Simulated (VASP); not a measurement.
# Which band structure is which?

ZrS₂ and ZrSe₂ in single layers of one structure, both calculated in VASP with the r²SCAN functional and spin–orbit coupling. They differ in one element alone, S and Se, which stand in one column of the periodic table. Each panel has its zero at its own valence-band top.

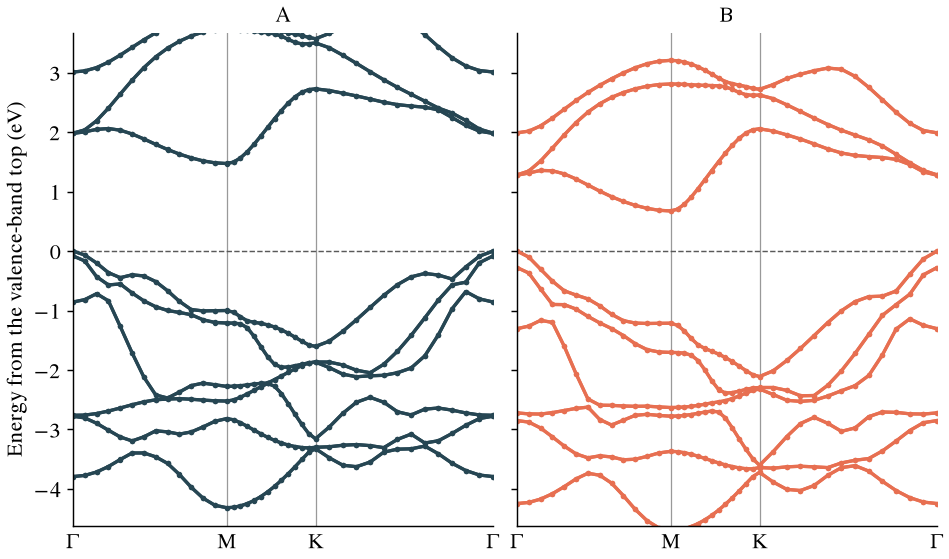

**Which panel shows which compound? The gap falls down the column in these runs.**

A is ZrS₂ and B is ZrSe₂.

| compound | a (Å) | gap on the path (eV) | kind | valence top | conduction bottom |
| --- | --- | --- | --- | --- | --- |
| ZrS₂ | 3.67 | 1.47 | indirect | Γ | M |
| ZrSe₂ | 3.79 | 0.67 | indirect | Γ | M |

Both gaps are indirect on this path. Spin–orbit coupling is included.

Wall times of the underlying runs (VASP, SCF and bands, r2SCAN+rVV10, spin-orbit, 3 atoms, k-mesh 9×9×1, cutoff 350 eV), all on 4 MPI ranks of Intel Xeon Platinum 8259CL at 2.50GHz (Skylake/Cascade Lake), shared host:

| formula | wall time |
| --- | --- |
| ZrS2 | 20 min |
| ZrSe2 | 12 min |
